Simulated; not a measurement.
# Magnons of one Mn layer on Ir(001)

One layer of Mn on Ir(001), with two substrate layers in the cell. Magnons computed with PBE, from exchange couplings between the atomic moments.

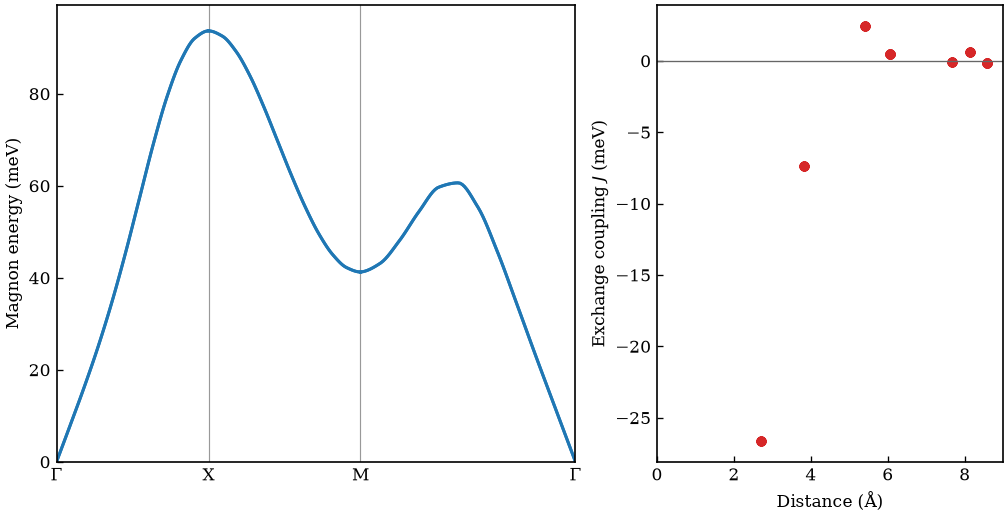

The order computed is antiferromagnetic, with moments of 3.57 μB on Mn. It is the lowest of the few orders that were tried for this material, which needn't be the order found in nature. Two branches, one for each magnetic atom of the cell and coinciding, reach up to 93.7 meV, at X. From Γ towards X the energy starts out roughly in proportion to the wavevector, as it should in an antiferromagnet. The right-hand panel shows the strongest couplings. The largest, −26.6 meV between Mn atoms 2.71 Å apart, favours antiparallel moments. Energies are minus the sum of J e·e′ over all pairs, each counted twice, with unit vectors e. The energy of a magnon is set by couplings divided by the moment that turns. Here that is 3.8 μB an atom, more than the 3.6 μB inside the region counted as the atom: part of the spin density lies outside it. Spin–orbit coupling, which would open a small gap at Γ, and the damping by electron–hole excitations are left out. In a metal that damping can wash out the upper part of the spectrum.

This is a model film: the layers stand at the distances of touching spheres on the lattice of the substrate and weren't relaxed.

Cost of the run (SCF, exchange couplings and bands, from a saved state, PBE, spin-polarised, MnIr2, 6 atoms, k-mesh 6×12×1, cutoff 420 eV): 7.7 min of wall time on 4 threads of Arm Neoverse V1, shared host. The earlier runs whose files it reads are not counted.
